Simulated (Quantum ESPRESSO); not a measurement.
# Bands of CdCl₂ along high-symmetry lines

A single layer of CdCl₂ with a hexagonal cell, 2.9 Å from its lowest to its highest nuclei, a = 3.905 Å in the plane. The plot shows bands computed with PBE and spin–orbit coupling in Quantum ESPRESSO (a plane-wave cutoff of 1279 eV). Dots are the computed points. Zero is the top of the valence band.

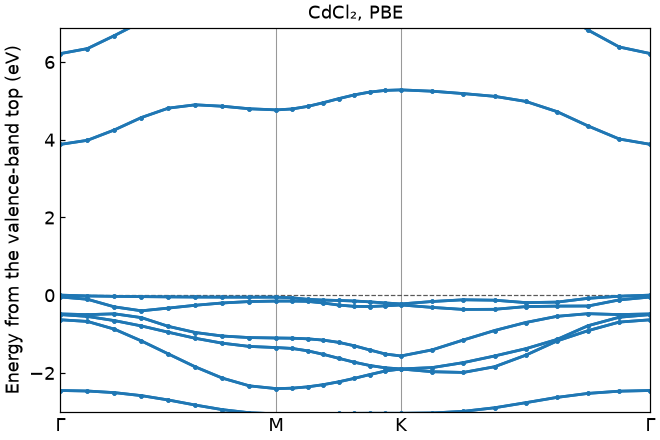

**Where on the path is the highest filled state?** At Γ.

**Where does the lowest empty state lie?** At Γ.

**Is the gap on this path direct, and how large is it?** Direct, 3.88 eV.

Gaps from PBE tend to fall short of measured ones, often by a third or more.

Wall times in the study that this comes from, which may hold more runs than are used here (Quantum ESPRESSO's pw.x, PBE, spin-orbit, CdCl2, 3 atoms, cutoff 94 Ry), all on 4 MPI ranks of Arm Neoverse V1, shared host:

| run | k-mesh | wall time |
| --- | --- | --- |
| SCF | 9×9×1 | 2.6 min |
| bands at fixed density | – | 1.9 min |

Each time is that of one step. Some steps read the files of earlier runs, which need not all be listed here.

[This study's Quantum ESPRESSO runs used version 7.5.]
